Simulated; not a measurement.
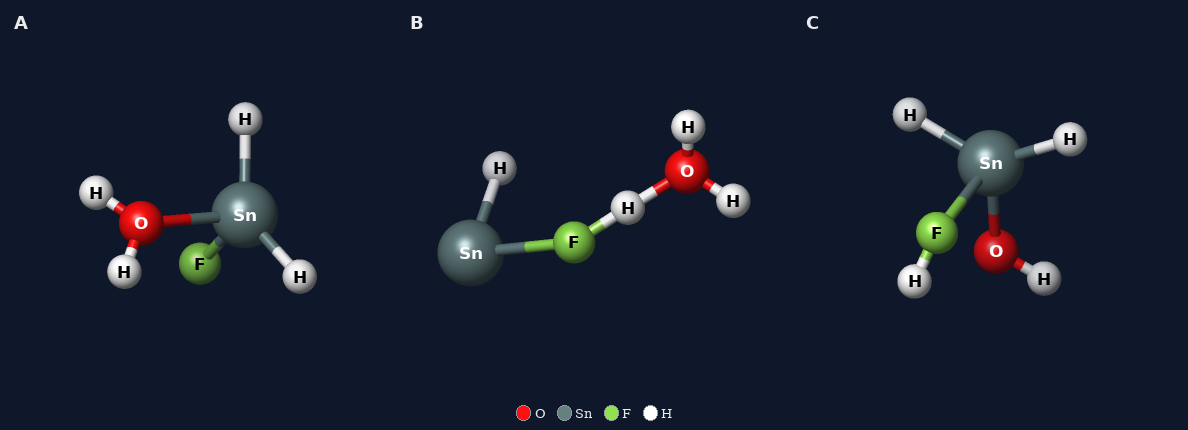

3 stationary structures of one formula. State: charge +1, singlet. Geometries: PBE0-D4/def2-TZVP. Electronic energies: ωB97M-V/def2-TZVPP, without zero-point energy. No frequency run is at hand to confirm each as a minimum. Each is one conformer, not always the lowest.

> Rank them by energy, lowest first.

B is lowest (C1); A lies 6.3 kcal/mol above it (Cs), C lies 24.5 kcal/mol above it (C1).

Timing: 3 timed runs behind this (wB97M-V/def2-TZVPP; inputs of 7 atoms) took 7.5 to 8 s of wall time each, on 2 threads of Arm Neoverse V1. The hosts were shared, so the times are rough. The program was a development build.
